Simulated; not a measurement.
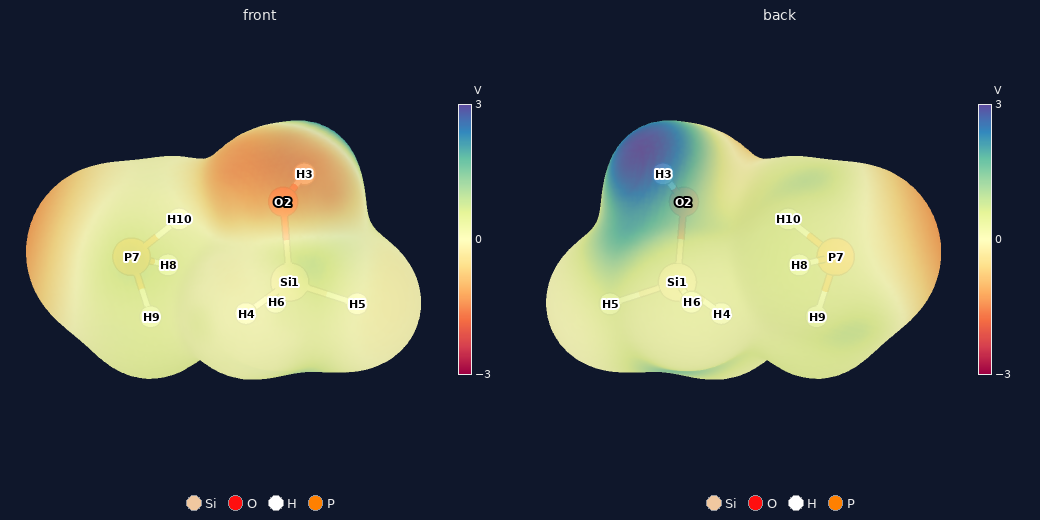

The picture shows: H4OSi···PH3. The molecular electrostatic potential painted on the density surface at 0.002 e/bohr³, seen from the front and from behind; the colour scale runs from red (negative) to blue (positive).

Not at a stationary point (largest force 0.8 eV/Å).

Theory: RKS BHLYP/6-31G*.

```yaml
atoms:
  - { symbol: Si, position_ang: [-0.0635, 0.1058, 0.1070] }
  - { symbol: O, position_ang: [-0.1994, 0.2294, 1.7640] }
  - { symbol: H, position_ang: [-1.0475, 0.0100, 2.1546] }
  - { symbol: H, position_ang: [1.3530, 0.2812, -0.2254] }
  - { symbol: H, position_ang: [-0.8255, 1.1928, -0.5508] }
  - { symbol: H, position_ang: [-0.6000, -1.1613, -0.4186] }
  - { symbol: P, position_ang: [1.7093, -2.6273, 1.1083] }
  - { symbol: H, position_ang: [0.4589, -3.0858, 0.6512] }
  - { symbol: H, position_ang: [2.0338, -1.9728, -0.0905] }
  - { symbol: H, position_ang: [1.2024, -1.4835, 1.7632] }
```

> Describe the electrostatic potential map.

The most negative region (about −1.4 V) lies over O2, the most positive (about +2.9 V) over H3. O2 is a likely acceptor of a hydrogen bond.

The BHLYP/6-31G* relaxation behind this (10 atoms in its input) took 31 s of wall time on one thread of Arm Neoverse V1, with a peak memory of 0.14 GiB. The command was `dft run input.yaml --threads 1 --pin off --max-ram 2048MiB --backend cpu --events-out ev --progress --plain --runs-dir out`. The host was shared with other jobs. The program was a development build.
